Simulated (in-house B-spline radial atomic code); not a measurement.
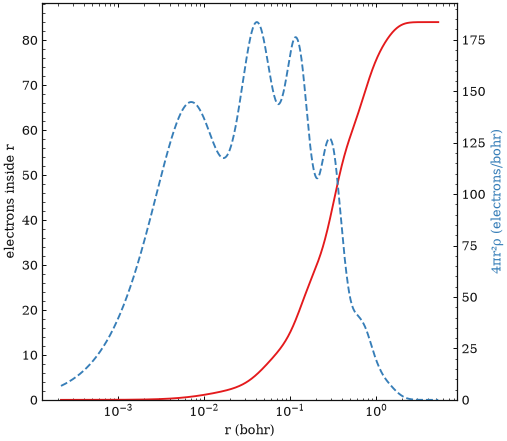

System: the neptunium ion Np⁹⁺, configuration [Xe] 4f14 5d10 5f1 6s2 6p3 (high spin). Computed with an in-house B-spline radial code: scalar-relativistic (spin-free one-electron X2C) BLYP, spin-polarised, spherical fractional occupations, Fermi nucleus, basis-set limit. Radial functions and radii carry no picture-change correction.

The plot shows the number of electrons inside radius r (solid) and the radial density 4πr²ρ (dashed).

> Describe it and give its main numbers.

The count levels off at 84 electrons. Half of them lie within 0.304 bohr, 90 % within 1.00 bohr and 99 % within 1.89 bohr. The radial density has minima at 0.017, 0.073 and 0.21 bohr, where the count stands at 2.0, 10.9 and 30.3; these part the shells that the density resolves.

The run behind this took 0.44 s of wall time on one thread (processor not recorded).
